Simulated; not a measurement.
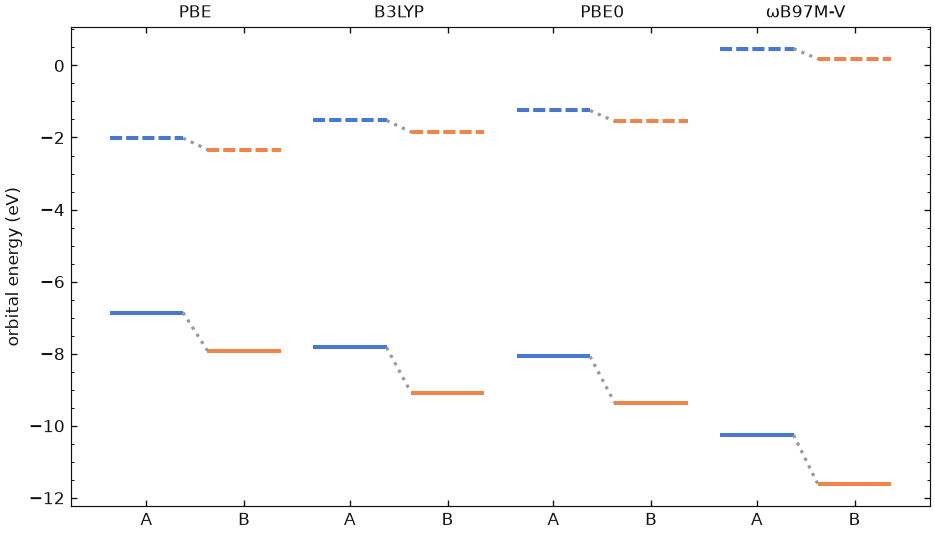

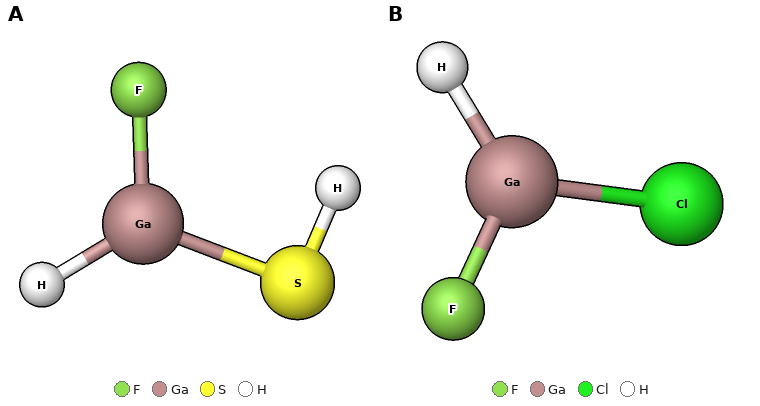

One change: A, GaH₂SF (SMILES [F][GaH][SH]), becomes B, GaHClF (SMILES [F][GaH][Cl]). SH on Ga is replaced by Cl. HOMO (solid) and LUMO (dashed) computed in def2-TZVPP at PBE0-D4/def2-TZVP geometries, both minima by their frequencies, gas phase. Empty levels above zero depend strongly on the basis.

Q: What does the change do to HOMO and LUMO?

A: PBE: the HOMO falls by 1.06 eV, the LUMO falls by 0.32 eV, and the separation goes from 4.84 to 5.59 eV. B3LYP: the HOMO falls by 1.25 eV, the LUMO falls by 0.32 eV, and the separation goes from 6.30 to 7.23 eV. PBE0: the HOMO falls by 1.28 eV, the LUMO falls by 0.30 eV, and the separation goes from 6.83 to 7.81 eV. ωB97M-V: the HOMO falls by 1.37 eV, the LUMO falls by 0.28 eV, and the separation goes from 10.72 to 11.81 eV.

Q: Do the functionals agree on the effect?

A: They agree on the direction for both levels; the HOMO shift lies between −1.37 and −1.06 eV and the LUMO shift between −0.32 and −0.28 eV, while the separations themselves differ by up to 6.2 eV between functionals.
